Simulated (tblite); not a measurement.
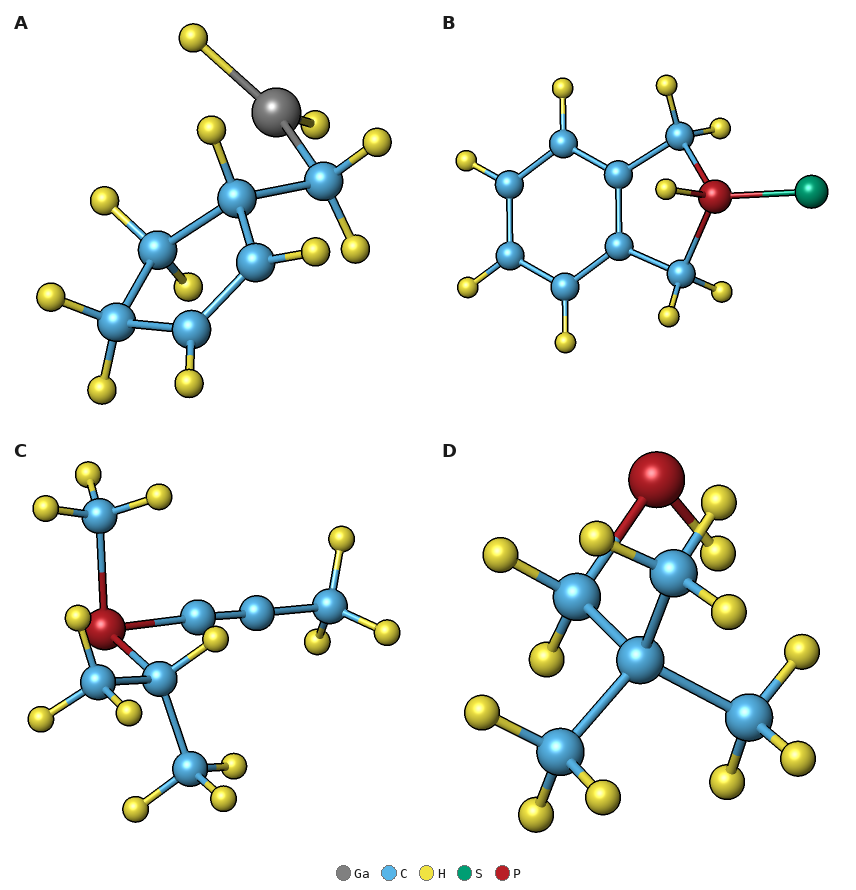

Figure made from data computed with tblite.

Question: Match each picture to its SMILES.
(1) CC(C)(C)C[PH-]
(2) S=[PH]1Cc2ccccc2C1
(3) CC#CP(C)C(C)C
(4) [GaH2][CH2][C@@H]1C=CCC1

Answer: A is (4), B is (2), C is (3), D is (1).

Run times: 4 timed runs behind this (inputs of 18 to 21 atoms) needed 0.38 to 1.5 s of wall time each, on one thread of various AMD EPYC, Arm Neoverse and Intel Xeon processors. The hosts were shared with other jobs, which can slow a run.
